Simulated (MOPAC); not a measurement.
# Run report: CF₃S, single-point calculation

System: CF₃S, multiplicity 2.
Method: PM6-D3, ROHF, dispersion D3 (MOPAC 23.2.5).

The geometry was optimised with PM6-D3.

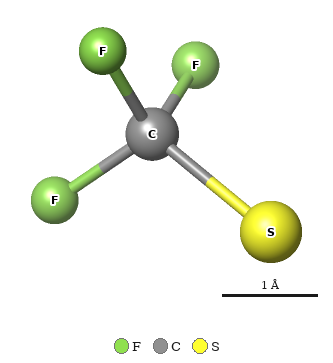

The structure (ball-and-stick view, seen at a tilt). Bond lengths as drawn: C–F 1.33 Å and C–S 1.79 Å.

## Input file (job.mop)
```
PM6-D3 OPEN(1,1) 1SCF DOUBLET RHF AUX(PRECISION=9) THREADS=1
CF3S, PM6-D3

F 0.243462 1 0.095378 1 1.325624 1
C 0.011471 1 -0.061163 1 0.022026 1
F -1.204368 1 -0.600761 1 -0.075801 1
F 0.862714 1 -1.004352 1 -0.381840 1
S 0.143882 1 1.466138 1 -0.901025 1
```

Run as:
```bash
mopac job.mop
```

## The program's output
```
MOPAC v23.2.5
PM6-D3 CALCULATION RESULTS

 *  PM6-D3     - CORRECT DISPERSION USING D3 METHOD
 *  DOUBLET    - SPIN STATE DEFINED AS A DOUBLET
 *  RHF        - RESTRICTED HARTREE-FOCK CALCULATION
 *  OPEN(M,N)  - THERE ARE 1 ELECTRONS IN 1 LEVELS
 *  1SCF       - DO 1 SCF AND THEN STOP
 *  THREADS=1  - MULTI-THREADING NOT USED
 *  AUX        - OUTPUT AUXILIARY INFORMATION
PM6-D3 OPEN(1,1) 1SCF DOUBLET RHF AUX(PRECISION=9) THREADS=1
 CF3S, PM6-D3

   ATOM   CHEMICAL          X               Y               Z
  NUMBER   SYMBOL      (ANGSTROMS)     (ANGSTROMS)     (ANGSTROMS)

     1       F          0.24346200  *   0.09537800  *   1.32562400  *
     2       C          0.01147100  *  -0.06116300  *   0.02202600  *
     3       F         -1.20436800  *  -0.60076100  *  -0.07580100  *
     4       F          0.86271400  *  -1.00435200  *  -0.38184000  *
     5       S          0.14388200  *   1.46613800  *  -0.90102500  *

          CARTESIAN COORDINATES

    NO.       ATOM           X           Y           Z

     1         F          0.2435      0.0954      1.3256
     2         C          0.0115     -0.0612      0.0220
     3         F         -1.2044     -0.6008     -0.0758
     4         F          0.8627     -1.0044     -0.3818
     5         S          0.1439      1.4661     -0.9010

           Empirical Formula: C F3 S  =     5 atoms

      MOLECULAR POINT GROUP   :   C3v

 DOUBLET STATE CALCULATION

      THERE ARE   15 DOUBLY FILLED LEVELS

      RHF CALCULATION, NO. OF DOUBLY OCCUPIED LEVELS = 15

                       NO. OF SINGLY OCCUPIED LEVELS =    1

 -------------------------------------------------------------------------------
 PM6-D3 OPEN(1,1) 1SCF DOUBLET RHF AUX(PRECISION=9) THREADS=1
 CF3S, PM6-D3

     1SCF WAS SPECIFIED, SO BFGS WAS NOT USED
     SCF FIELD WAS ACHIEVED

                              PM6-D3 CALCULATION

          FINAL HEAT OF FORMATION =       -129.60667 KCAL/MOL =    -542.27433 KJ/MOL

          COSMO AREA              =        103.30 SQUARE ANGSTROMS
          COSMO VOLUME            =         88.73 CUBIC ANGSTROMS

          IONIZATION POTENTIAL    =         11.554606 EV          STATE:   1 DOUBLET ????
          HOMO (SOMO) LUMO (EV)   =      -10.543 ( -7.557) -1.652
          NO. OF FILLED LEVELS    =         15
          AND NO. OF OPEN LEVELS  =          1
          MOLECULAR WEIGHT        =        101.0662         POINT GROUP:  C3v

          MOLECULAR DIMENSIONS (Angstroms)

            Atom       Atom       Distance
            S     5    F     4     2.62480
            F     1    F     3     2.13178
            F     1    F     4     1.61708

          SCF CALCULATIONS        =          1

          WALL-CLOCK TIME         =      0.023 SECONDS
          COMPUTATION TIME        =      0.018 SECONDS

   ATOM   CHEMICAL          X               Y               Z
  NUMBER   SYMBOL      (ANGSTROMS)     (ANGSTROMS)     (ANGSTROMS)

     1       F          0.24346200  *   0.09537800  *   1.32562400  *
     2       C          0.01147100  *  -0.06116300  *   0.02202600  *
     3       F         -1.20436800  *  -0.60076100  *  -0.07580100  *
     4       F          0.86271400  *  -1.00435200  *  -0.38184000  *
     5       S          0.14388200  *   1.46613800  *  -0.90102500  *

                             CARTESIAN COORDINATES

   1    F        0.243462000     0.095378000     1.325624000
   2    C        0.011471000    -0.061163000     0.022026000
   3    F       -1.204368000    -0.600761000    -0.075801000
   4    F        0.862714000    -1.004352000    -0.381840000
   5    S        0.143882000     1.466138000    -0.901025000

           Empirical Formula: C F3 S  =     5 atoms

      MOLECULAR POINT GROUP   :   C3v

                  EIGENVALUES
 -43.01529 -42.85478 -42.76391 -28.88928 -23.36329 -19.58922 -19.58254 -18.67498
 -17.20616 -17.14987 -16.90805 -15.84580 -15.82890 -13.20831 -10.54346  -7.55717
  -1.65159  -0.15405  -0.04463   0.04944   0.07558   0.29390   2.00153   2.15410
   2.17069

              NET ATOMIC CHARGES AND DIPOLE CONTRIBUTIONS

  ATOM NO.   TYPE          CHARGE      No. of ELECS.   s-Pop       p-Pop       d-Pop
    1          F          -0.155728        7.1557     1.97056     5.18517
    2          C           0.443896        3.5561     1.18196     2.37414
    3          F          -0.150779        7.1508     1.97069     5.18009
    4          F          -0.158923        7.1589     1.97049     5.18843
    5          S           0.021535        5.9785     1.97251     3.90835     0.09760
 DIPOLE           X         Y         Z       TOTAL
 POINT-CHG.     0.071     1.152    -0.691     1.345
 HYBRID         0.031     0.360    -0.218     0.422
 SUM            0.102     1.512    -0.909     1.767

          ATOMIC ORBITAL ELECTRON POPULATIONS

     Atom    s        px        py        pz      x^2-y^2     xz        z^2       yz        xy
    1  F   1.97056   1.94926   1.96468   1.27122
    2  C   1.18196   0.76422   0.82467   0.78525
    3  F   1.97069   1.36019   1.85095   1.96894
    4  F   1.97049   1.67437   1.60844   1.90562
    5  S   1.97251   1.21754   1.18276   1.50805   0.03650   0.00178   0.00459   0.05115   0.00357

 *                    *
 * JOB ENDED NORMALLY *
 *                    *

 TOTAL JOB TIME:             0.03 SECONDS

 == MOPAC DONE ==
```

## Summary

| quantity | value |
| --- | --- |
| outcome | converged |
| heat of formation | −129.61 kcal/mol |
| basis functions | 25 |
| dipole moment | 1.77 D |
| hardware | 1 thread of AMD EPYC (Zen 3), 16 GiB of memory available, shared host |
| peak memory | 0.083 GiB |

## Remarks

MOPAC's energies along a path are heats of formation.
